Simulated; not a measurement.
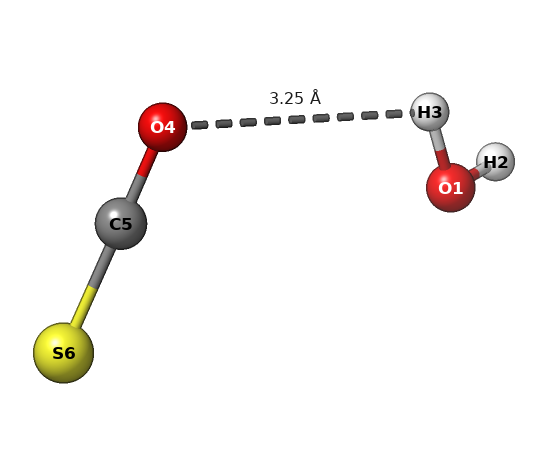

Two molecules or ions; the broken line marks their closest contact (measured against van der Waals radii). Geometry: a pair of rigid molecules at a changed separation. Program: an electronic-structure code.

> Which two species are they?

H2O and COS (`O.O=C=S`).

Give the counterpoise-corrected interaction energy (kJ/mol, monomers kept as in the pair) with RHF-CCSD(T) (frozen core)/def2-TZVPPD; r2SCAN-D4/def2-TZVPPD; PBE-D4/def2-TZVPPD.

```
                                level  interaction energy (kJ/mol)
RHF-CCSD(T) (frozen core)/def2-TZVPPD                         −3.8
                r2SCAN-D4/def2-TZVPPD                         −4.1
                   PBE-D4/def2-TZVPPD                         −4.5
```

Timing: 9 timed runs behind this (inputs of 3 to 6 atoms) took 0.55 to 28 s of wall time each (median 1.6 s), on 4 threads of Arm Neoverse V2. The hosts were shared with other jobs. The program was a development build.
